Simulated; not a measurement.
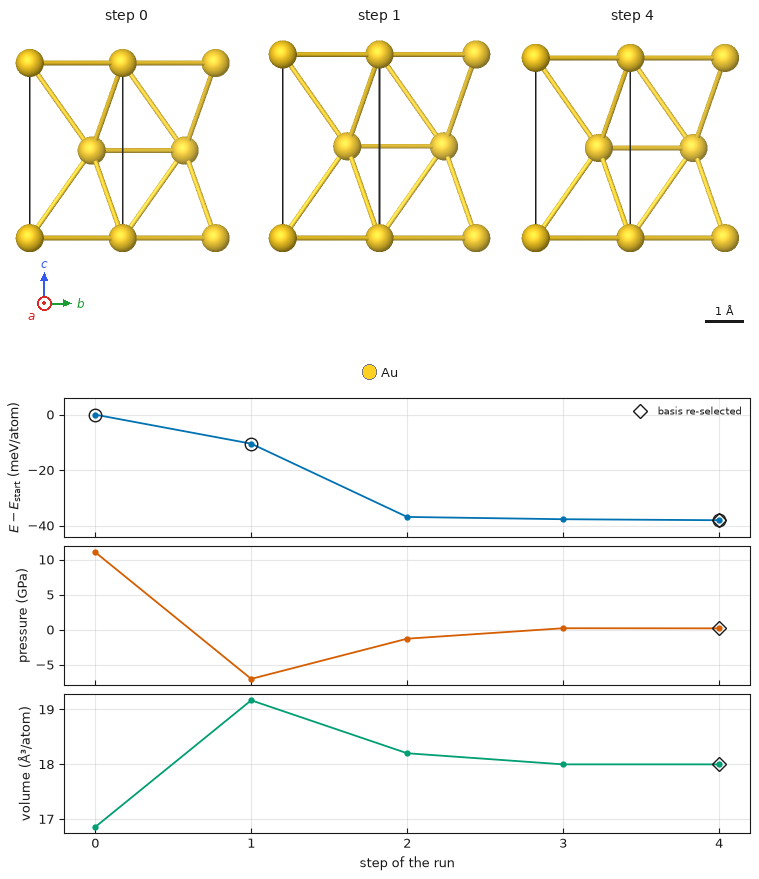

Frames of a relaxation of a crystal of Au (a generated structure, set up in P6_3/mmc) (coarse preliminary run), marked on the history of the run. Style: ball-and-stick. Shown: the cell of the calculation, repeated 1 × 2 × 1 with one cell outlined, along the a axis.

The calculation used DFT PBE, scalar-relativistic, plane waves, PAW. Set-up: plane-wave cutoff 420 eV; k-point mesh 12 × 12 × 4; occupations gaussian; smearing width 0.1 eV; no spin polarisation; cell and atoms relaxed; force threshold 0.05 eV/Å; at most 80 steps.

What happens along the run?

Answer. Over 3 accepted moves (4 points after the start) the energy falls by 38.1 meV per atom. All forces vanish by symmetry, so only the cell relaxes. Pressure: 11.06 GPa at the start and 0.20 GPa at the end. The SCF was repeated once at an unchanged geometry on a basis and grid sized afresh for the cell, which shifted the energy by 0.4 meV per atom at most. The atoms keep their places relative to the cell (all moves are under 0.005 Å). Cell: a = b 2.878 → 2.931 Å (+1.9 %), c 4.700 → 4.837 Å (+2.9 %). Volume +6.8 %. Some distances before and after: Au–Au 2.878 → 2.952 Å, Au–Au 2.878 → 2.931 Å. The space group stays P6_3/mmc (No. 194). From step 0 to 1: volume +13.7 %, energy −10.5 meV per atom. From step 1 to 4: volume −6.1 %, energy −27.6 meV per atom.

| step | E − E(0), meV/atom | pressure, GPa | volume, Å³/atom | note |
| --- | --- | --- | --- | --- |
| 0 | 0.00 | 11.06 | 16.855 |  |
| 1 | -10.47 | -7.01 | 19.167 |  |
| 2 | -36.88 | -1.28 | 18.201 |  |
| 3 | -37.70 | 0.21 | 17.998 |  |
| 4 | -38.06 | 0.20 | 17.998 | same geometry, new basis |

Timing: a run of the PBE cell relaxation behind this (2 atoms in its input) took 12 s of wall time on one thread of Arm Neoverse V1, with a peak memory of 0.32 GiB. The command was `dft run input.yaml --threads 1 --pin off --max-ram 2560MiB --backend cpu --events-out ev --progress --plain --runs-dir out`. The host was shared, and the program was a development build.
